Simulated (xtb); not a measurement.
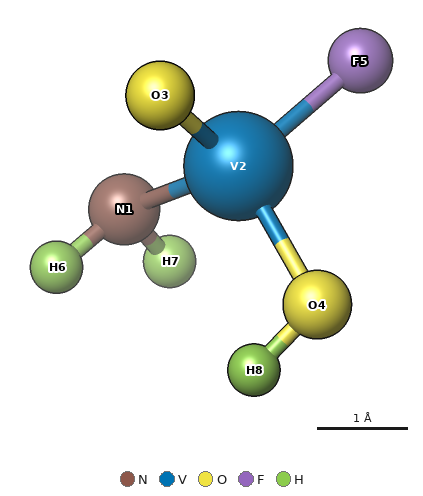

The starting structure (ball-and-stick view, seen at a tilt; atoms are numbered from 1 in the order of the input). Sticks mark near contacts.

## VNH3O2F: geometry relaxation (part 1 of 5)

VNH3O2F, computed with GFN2-xTB (xtb 6.7.1).

The geometry: force field.

Input (mol.coord):
```
$coord
     -1.038593478094      2.524674102500     -0.002456643962  n
      1.365138152430     -0.350166250893      0.157981104019  v
      2.562468624993     -0.541406534705      3.201196055116  o
     -0.250199738900     -3.490891070021     -0.674632226491  o
      4.071792880731      0.186893913725     -2.252553540554  f
     -2.539980884109      2.269939020900      1.303911025992  h
     -1.937158250354      2.517115198002     -1.792027283983  h
     -2.059423530617     -3.224061741224     -0.046865207891  h
$end
```

Machine: 1 thread of Arm Neoverse V2, 112 GiB of memory available, shared host.

Launched with:
```bash
xtb --ohess -c 0 --json --parallel 1 -- mol.coord > run.log 2> xtb.err
```

What the program printed:
```
* xtb version 6.7.1
   ID    Z sym.   atoms
    1    7 n      1
    2   23 v      2
    3    8 o      3, 4
    4    9 f      5
    5    1 h      6-8

           -------------------------------------------------
          |                Calculation Setup                |
           -------------------------------------------------

          program call               : xtb --ohess -c 0 --json --parallel 1 -- mol.coord
          coordinate file            : mol.coord
          omp threads                :                     1

           -------------------------------------------------
          |                 G F N 2 - x T B                 |
           -------------------------------------------------

      * Hamiltonian:
        H0-scaling (s, p, d)           1.850000    2.230000    2.230000
        zeta-weighting                 0.500000
      * Dispersion:
        s8                             2.700000
        a1                             0.520000
        a2                             5.000000
        s9                             5.000000
      * Repulsion:
        kExp                           1.500000    1.000000
        rExp                           1.000000
      * Coulomb:
        alpha                          2.000000
        third order                    shell-resolved
        anisotropic                    true
        a3                             3.000000
        a5                             4.000000
        cn-shift                       1.200000
        cn-exp                         4.000000
        max-rad                        5.000000

          ...................................................
          :                      SETUP                      :
          :.................................................:
          :  # basis functions                  29          :
          :  # atomic orbitals                  28          :
          :  # shells                           14          :
          :  # electrons                        32          :
          :  max. iterations                   250          :
          :  Hamiltonian                  GFN2-xTB          :
          :  restarted?                      false          :
          :  GBSA solvation                  false          :
          :  PC potential                    false          :
          :  electronic temp.          300.0000000     K    :
          :  accuracy                    1.0000000          :
          :  -> integral cutoff          0.2500000E+02      :
          :  -> integral neglect         0.1000000E-07      :
          :  -> SCF convergence          0.1000000E-05 Eh   :
          :  -> wf. convergence          0.1000000E-03 e    :
          :  Broyden damping             0.4000000          :
          :  net charge                          0          :
          :  unpaired electrons                  0          :
          ...................................................

 iter      E             dE          RMSdq      gap      omega  full diag
   1    -12.2576913 -0.122577E+02  0.287E+01    0.65       0.0  T
   2    -14.9117439 -0.265405E+01  0.242E+01    6.38       1.0  T
   3    -16.6125950 -0.170085E+01  0.171E+01    6.44       1.0  T
   4    -17.8775608 -0.126497E+01  0.115E+01    0.78       1.0  T
   5    -19.0595036 -0.118194E+01  0.557E+00    1.32       1.0  T
   6    -18.9489407  0.110563E+00  0.587E+00    1.27       1.0  T
   7    -18.8958380  0.531027E-01  0.595E+00    1.24       1.0  T
   8    -18.8782911  0.175470E-01  0.627E+00    2.85       1.0  T
   9    -18.7688533  0.109438E+00  0.697E+00    3.05       1.0  T
  10    -19.1850949 -0.416242E+00  0.386E+00    2.14       1.0  T
  11    -19.2303715 -0.452765E-01  0.358E+00    1.80       1.0  T
  12    -18.6055556  0.624816E+00  0.826E+00    2.99       1.0  T
  13    -18.8534561 -0.247900E+00  0.743E+00    1.03       1.0  T
  14    -18.6798570  0.173599E+00  0.869E+00    0.96       1.0  T
  15    -19.2184613 -0.538604E+00  0.292E+00    1.58       1.0  T
  16    -19.2279031 -0.944177E-02  0.268E+00    1.47       1.0  T
  17    -19.2396896 -0.117865E-01  0.209E+00    1.56       1.0  T
  18    -19.2493661 -0.967653E-02  0.137E+00    1.66       1.0  T
  19    -19.2620193 -0.126532E-01  0.622E-01    1.62       1.0  T
  20    -19.2635701 -0.155077E-02  0.478E-01    1.65       1.0  T
  21    -19.2644213 -0.851256E-03  0.284E-01    1.70       1.0  T
  22    -19.2636758  0.745484E-03  0.419E-01    1.78       1.0  T
  23    -19.2649025 -0.122664E-02  0.188E-01    1.77       1.0  T
  24    -19.2644484  0.454081E-03  0.328E-01    1.80       1.0  T
  25    -19.2647920 -0.343613E-03  0.213E-01    1.79       1.0  T
  26    -19.2650460 -0.253990E-03  0.960E-02    1.77       1.0  T
  27    -19.2651140 -0.679948E-04  0.379E-02    1.76       1.0  T
  28    -19.2651225 -0.851729E-05  0.138E-02    1.76       2.6  T
  29    -19.2651233 -0.793830E-06  0.101E-02    1.76       3.5  T
  30    -19.2651235 -0.168962E-06  0.762E-03    1.76       4.6  T
  31    -19.2651236 -0.120985E-06  0.389E-03    1.76       9.1  T
  32    -19.2651237 -0.105727E-06  0.162E-03    1.76      21.8  T
  33    -19.2651237 -0.690966E-08  0.889E-04    1.76      39.8  T
  34    -19.2651237 -0.557858E-08  0.311E-04    1.76     113.8  T

   *** convergence criteria satisfied after 34 iterations ***

         #    Occupation            Energy/Eh            Energy/eV
      -------------------------------------------------------------
         1        2.0000           -0.8236114             -22.4116
       ...           ...                  ...                  ...
        10        2.0000           -0.5056850             -13.7604
        11        2.0000           -0.5012621             -13.6400
        12        2.0000           -0.4976381             -13.5414
        13        2.0000           -0.4939020             -13.4398
        14        2.0000           -0.4873416             -13.2612
        15        2.0000           -0.4803165             -13.0701
        16        2.0000           -0.4644021             -12.6370 (HOMO)
        17                         -0.3997654             -10.8782 (LUMO)
        18                         -0.3970035             -10.8030
        19                         -0.3503005              -9.5322
        20                         -0.3407602              -9.2726
        21                         -0.3249453              -8.8422
       ...                                ...                  ...
        28                          0.7157182              19.4757
      -------------------------------------------------------------
                  HL-Gap            0.0646367 Eh            1.7589 eV
             Fermi-level           -0.4320837 Eh          -11.7576 eV

 SCC (total)                   0 d,  0 h,  0 min,  0.006 sec
 SCC setup                      ...        0 min,  0.000 sec (  1.064%)
 Dispersion                     ...        0 min,  0.000 sec (  0.372%)
 classical contributions        ...        0 min,  0.000 sec (  0.088%)
 integral evaluation            ...        0 min,  0.001 sec (  8.188%)
 iterations                     ...        0 min,  0.005 sec ( 76.263%)
 molecular gradient             ...        0 min,  0.001 sec ( 13.137%)
 printout                       ...        0 min,  0.000 sec (  0.714%)

         :::::::::::::::::::::::::::::::::::::::::::::::::::::
         ::                     SUMMARY                     ::
         :::::::::::::::::::::::::::::::::::::::::::::::::::::
         :: total energy             -19.220536608244 Eh    ::
         :: gradient norm              0.153635102691 Eh/a0 ::
         :: HOMO-LUMO gap              1.758854854813 eV    ::
         ::.................................................::
         :: SCC energy               -19.265119855058 Eh    ::
         :: -> isotropic ES            0.085310567962 Eh    ::
         :: -> anisotropic ES          0.004035386712 Eh    ::
         :: -> anisotropic XC         -0.000169600588 Eh    ::
         :: -> dispersion             -0.003555104577 Eh    ::
         :: repulsion energy           0.044583246813 Eh    ::
         :: add. restraining           0.000000000000 Eh    ::
         :: total charge              -0.000000000000 e     ::
         :::::::::::::::::::::::::::::::::::::::::::::::::::::

      -----------------------------------------------------------
     |                   =====================                   |
     |                        A N C O P T                        |
     |                   =====================                   |
     |               Approximate Normal Coordinate               |
     |                Rational Function Optimizer                |
      -----------------------------------------------------------

          ...................................................
          :                      SETUP                      :
          :.................................................:
          :   optimization level            normal          :
          :   max. optcycles                   200          :
          :   ANC micro-cycles                  20          :
          :   degrees of freedom                18          :
          :.................................................:
          :   RF solver                   davidson          :
          :   write xtbopt.log                true          :
          :   linear?                        false          :
          :   energy convergence         0.5000000E-05 Eh   :
          :   grad. convergence          0.1000000E-02 Eh/α :
          :   maximum RF displ.          1.0000000          :
          :   Hlow (freq-cutoff)         0.1000000E-01      :
          :   Hmax (freq-cutoff)         5.0000000          :
          :   S6 in model hess.         20.0000000          :
          ...................................................

generating ANC from exact Hessian ...
Using Lindh-Hessian (1995)
 Shifting diagonal of input Hessian by    6.5178941925244181E-003
 Lowest  eigenvalues of input Hessian
    0.000000    0.000000    0.000000    0.000000    0.000000    0.000000
    0.010000    0.010650    0.014080    0.015451    0.021779    0.027857
    0.032936    0.041958    0.052031    0.065716    0.148435    0.268823
 Highest eigenvalues
    0.520433    0.597647    0.940592    1.059840    1.070551    1.098450

........................................................................
.............................. CYCLE    1 ..............................
........................................................................

 iter      E             dE          RMSdq      gap      omega  full diag
   1    -19.2651237 -0.192651E+02  0.792E-05    1.76       0.0  T
   2    -19.2651237  0.658446E-09  0.306E-04    1.76     115.5  T
   3    -19.2651237 -0.705811E-09  0.961E-05    1.76     367.9  T
     SCC iter.                  ...        0 min,  0.001 sec
     gradient                   ...        0 min,  0.001 sec
 * total energy  :   -19.2205366 Eh     change       -0.8466188E-09 Eh
   gradient norm :     0.1536357 Eh/α   predicted     0.0000000E+00 (-100.00%)
   displ. norm   :     0.4023873 α      lambda       -0.4882976E-01
   maximum displ.:     0.2996721 α      in ANC's #12, #11, #8, ...

........................................................................
.............................. CYCLE    2 ..............................
........................................................................

 iter      E             dE          RMSdq      gap      omega  full diag
   1    -19.3165516 -0.193166E+02  0.159E+00    2.20       0.0  T
   2    -19.2283401  0.882115E-01  0.317E+00    1.86       1.0  T
   3    -19.3173904 -0.890503E-01  0.115E+00    2.29       1.0  T
   4    -19.3223700 -0.497967E-02  0.612E-01    2.14       1.0  T
   5    -19.3230582 -0.688132E-03  0.170E-01    2.18       1.0  T
   6    -19.3231070 -0.488182E-04  0.106E-01    2.18       1.0  T
   7    -19.3231092 -0.226450E-05  0.423E-02    2.17       1.0  T
   8    -19.3231105 -0.128122E-05  0.199E-02    2.17       1.8  T
   9    -19.3231109 -0.332348E-06  0.325E-03    2.18      10.9  T
  10    -19.3231109 -0.237700E-07  0.111E-03    2.18      32.0  T
  11    -19.3231109 -0.662155E-09  0.565E-04    2.18      62.6  T
  12    -19.3231109 -0.700350E-09  0.103E-04    2.18     342.8  T
     SCC iter.                  ...        0 min,  0.002 sec
     gradient                   ...        0 min,  0.001 sec
 * total energy  :   -19.2632617 Eh     change       -0.4272510E-01 Eh
   gradient norm :     0.1161291 Eh/α   predicted    -0.2836803E-01 ( -33.60%)
   displ. norm   :     0.7184226 α      lambda       -0.7381702E-01
   maximum displ.:     0.6204188 α      in ANC's #12, #11, #18, ...

........................................................................
.............................. CYCLE    3 ..............................
........................................................................

 iter      E             dE          RMSdq      gap      omega  full diag
   1    -19.4146893 -0.194147E+02  0.148E+00    3.39       0.0  T
   2    -19.3496080  0.650812E-01  0.313E+00    2.77       1.0  T
   3    -19.4273444 -0.777363E-01  0.459E-01    3.23       1.0  T
   4    -19.4271593  0.185013E-03  0.407E-01    3.15       1.0  T
   5    -19.4272577 -0.983342E-04  0.162E-01    3.17       1.0  T
   6    -19.4274460 -0.188347E-03  0.453E-02    3.19       1.0  T
   7    -19.4274453  0.737491E-06  0.238E-02    3.20       1.5  T
   8    -19.4274466 -0.126245E-05  0.105E-02    3.19       3.4  T
   9    -19.4274467 -0.104867E-06  0.454E-03    3.19       7.8  T
  10    -19.4274467 -0.560489E-07  0.447E-04    3.19      79.2  T
  11    -19.4274467 -0.823562E-09  0.189E-04    3.19     186.7  T
     SCC iter.                  ...        0 min,  0.001 sec
     gradient                   ...        0 min,  0.001 sec
 * total energy  :   -19.3030619 Eh     change       -0.3980019E-01 Eh
   gradient norm :     0.1128812 Eh/α   predicted    -0.5595817E-01 (  40.60%)
   displ. norm   :     0.4263432 α      lambda       -0.1670698E-01
   maximum displ.:     0.2706656 α      in ANC's #6, #2, #5, ...

........................................................................
.............................. CYCLE    4 ..............................
........................................................................
```

Time and hardware: the xtb run behind this (8 atoms in its input) took 0.2 s on one thread of Arm Neoverse V2. The machine was shared with other jobs.
